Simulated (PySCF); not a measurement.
# Run report: C₅H₅F, NMR shielding calculation

C₅H₅F, computed with GIAO BLYP/pcSseg-1 NMR shielding, non-relativistic, IEF-PCM chloroform (PySCF 2.14.0).

The geometry comes from this level: GFN2-xTB. It belongs to a series of runs on one base structure; here: solvent chloroform; BLYP/pcSseg-1; grid level 3. Figures and captions count atoms from 1; the log counts them from 0 in places.

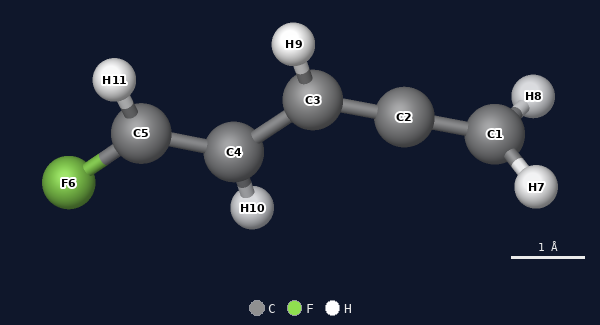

**Figure 1.** The structure as given in the input (ball-and-stick view, seen at a tilt; atoms are numbered from 1 in the order of the input). Bond lengths as drawn: C–C 1.29 to 1.45 Å, C–F 1.34 Å and C–H 1.08 Å.

## Input
```
{"job": {"kind": "nmr", "xc": "BLYP", "basis": "pcSseg-1", "solvent": "chloroform", "pop": false, "grid": 3}, "charge": 0, "multiplicity": 1}
C      2.564389    -0.254282     0.047515
C      1.338929     0.152324     0.065171
C      0.097128     0.559225     0.082283
C     -1.033602    -0.326422    -0.084404
C     -2.287605     0.106405    -0.064359
F     -3.326349    -0.732833    -0.222516
H      3.075968    -0.562222     0.946156
H      3.136405    -0.300727    -0.866110
H     -0.120313     1.610011     0.226510
H     -0.830239    -1.377182    -0.230195
H     -2.609286     1.128374     0.073985
```

The first line tells a small driver script what to run in PySCF; the rest is the geometry in Å.

Run on 1 CPU thread, shared host.

Run as:
```bash
OMP_NUM_THREADS=1 python <driver script> task.json out
```

## What the program printed
```
coarse grid: 9616 points
cycle   1  E = -293.0399330022  dE =  6.987e-01  |g| = 6.048e-01  |ddm| = 3.379e+00
cycle   2  E = -292.9319786653  dE =  1.080e-01  |g| = 9.218e-01  |ddm| = 1.277e+00
cycle   3  E = -293.1090013608  dE = -1.770e-01  |g| = 2.139e-01  |ddm| = 8.668e-01
cycle   4  E = -293.1208929017  dE = -1.189e-02  |g| = 6.179e-02  |ddm| = 2.244e-01
cycle   5  E = -293.1215697320  dE = -6.768e-04  |g| = 3.049e-02  |ddm| = 6.797e-02
cycle   6  E = -293.1217938285  dE = -2.241e-04  |g| = 3.698e-03  |ddm| = 2.715e-02
cycle   7  E = -293.1217955768  dE = -1.748e-06  |g| = 2.649e-03  |ddm| = 4.176e-03
final grid: 133896 points
cycle   8  E = -293.1873182140  dE = -3.425e-05  |g| = 8.324e-03  |ddm| = 4.502e-02
cycle   9  E = -293.1872830732  dE =  3.514e-05  |g| = 1.456e-02  |ddm| = 1.764e-02
cycle  10  E = -293.1873346391  dE = -5.157e-05  |g| = 2.875e-03  |ddm| = 1.255e-02
cycle  11  E = -293.1873365466  dE = -1.907e-06  |g| = 4.704e-04  |ddm| = 2.495e-03
cycle  12  E = -293.1873365850  dE = -3.836e-08  |g| = 2.424e-04  |ddm| = 5.248e-04
cycle  13  E = -293.1873366005  dE = -1.557e-08  |g| = 6.556e-05  |ddm| = 2.579e-04
cycle  14  E = -293.1873366016  dE = -1.063e-09  |g| = 1.383e-05  |ddm| = 7.280e-05
cycle  15  E = -293.1873366016  dE = -3.456e-11  |g| = 7.881e-06  |ddm| = 1.582e-05
```

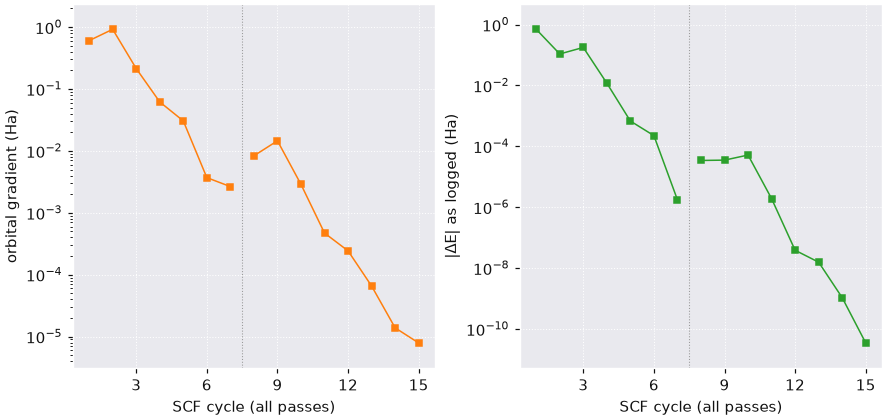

**Figure 2.** Convergence of the self-consistent field: orbital gradient and size of the energy change against the SCF cycle. The dotted line marks the change from a coarse to the final integration grid. The first 7 cycles use a coarse grid, the final grid takes over at cycle 8, and the field converges after 15 cycles in all.

```
converged SCF energy = -293.1873366016

GIAO shielding tensors (ppm)
atom      isotropic    diamagn.    paramagn.     s11        s22        s33       span
  0 C      100.397     263.120    -162.723     14.929    125.779    160.484    145.555
  1 C      -46.453     260.402    -306.856    -70.003    -42.838    -26.519     43.484
  2 C       86.805     260.200    -173.395     10.435     96.732    153.250    142.815
  3 C       62.527     254.205    -191.678    -29.624     79.131    138.074    167.698
  4 C       16.896     250.745    -233.850    -67.600     57.570     60.717    128.317
  5 F      273.669     470.464    -196.795    178.361    263.244    379.403    201.042
  6 H       26.602      29.827      -3.225     24.807     25.335     29.663      4.856
  7 H       26.602      29.818      -3.216     24.807     25.336     29.663      4.856
  8 H       25.935      31.448      -5.513     23.713     25.825     28.269      4.556
  9 H       25.811      32.192      -6.381     24.165     24.518     28.749      4.584
 10 H       24.560      30.155      -5.595     22.357     23.470     27.853      5.496
```

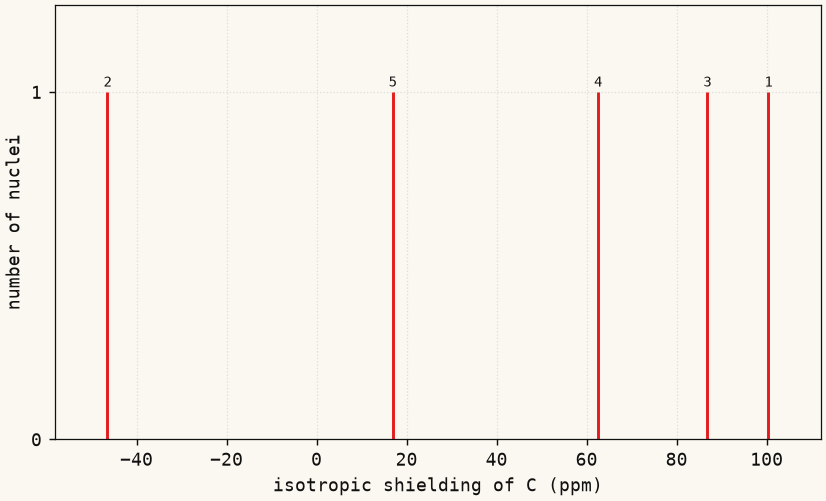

**Figure 3.** Isotropic shieldings of the carbon nuclei in this fixed geometry, labelled by atom number; shielding grows to the right, so chemical shift grows to the left. The least shielded is C2 (−46.5 ppm), the most shielded C1 (100.4 ppm).

## Key numbers

| quantity | value |
| --- | --- |
| outcome | converged |
| total energy | −293.187337 hartree |
| HOMO | −5.34 eV |
| LUMO | −1.31 eV |
| dipole moment | 1.49 D |
| isotropic shielding, C | −46.5 to 100.4 ppm |
| isotropic shielding, F | 273.7 ppm |
| isotropic shielding, H | 24.6 to 26.6 ppm |
| wall time | 23 s |
| peak memory | 0.62 GiB |

Settings noted for this run: solvent chloroform; BLYP/pcSseg-1; grid level 3.

Hardware: one thread of Intel Xeon Platinum 8488C. The machine was shared with other jobs.
